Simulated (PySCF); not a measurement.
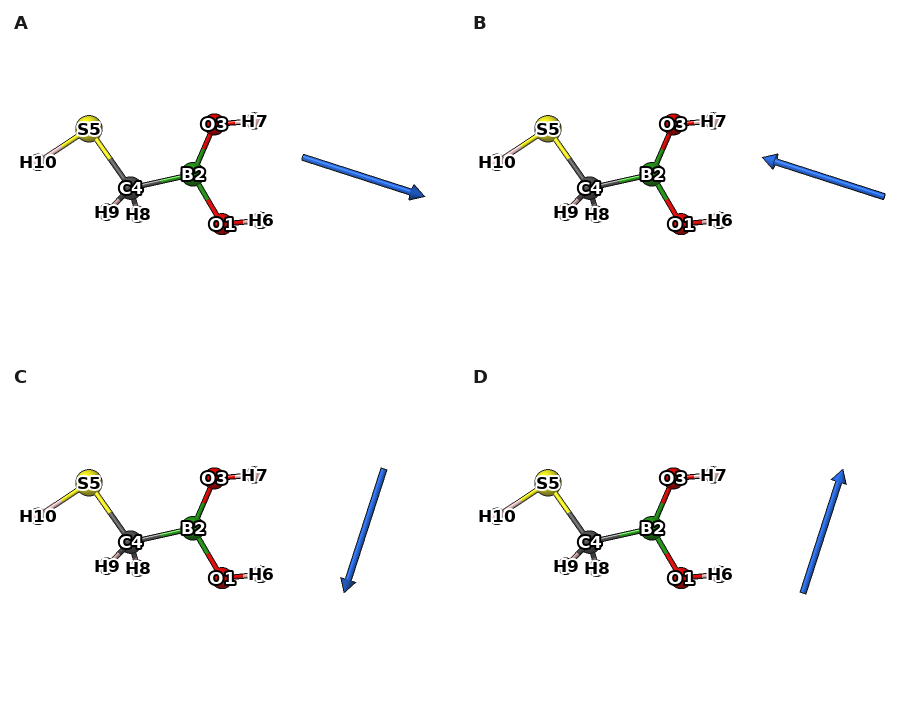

The same molecule four times, each with an arrow. Geometry: a frame of a GFN2-xTB molecular-dynamics simulation, not a minimum. Properties computed with PBE0/def2-SVPD, gas phase (PySCF 2.14.0).

Question: Which arrow points along the dipole moment, from the negative to the positive end?

Answer: A. The dipole moment is 3.14 D; it points from the side of H10 to the side of H6 (the outermost atoms at the two ends).

Run time: the TDDFT PBE0/def2-SVPD run behind this (10 atoms in its input) took 35 s (wall time) on one thread (processor not recorded).
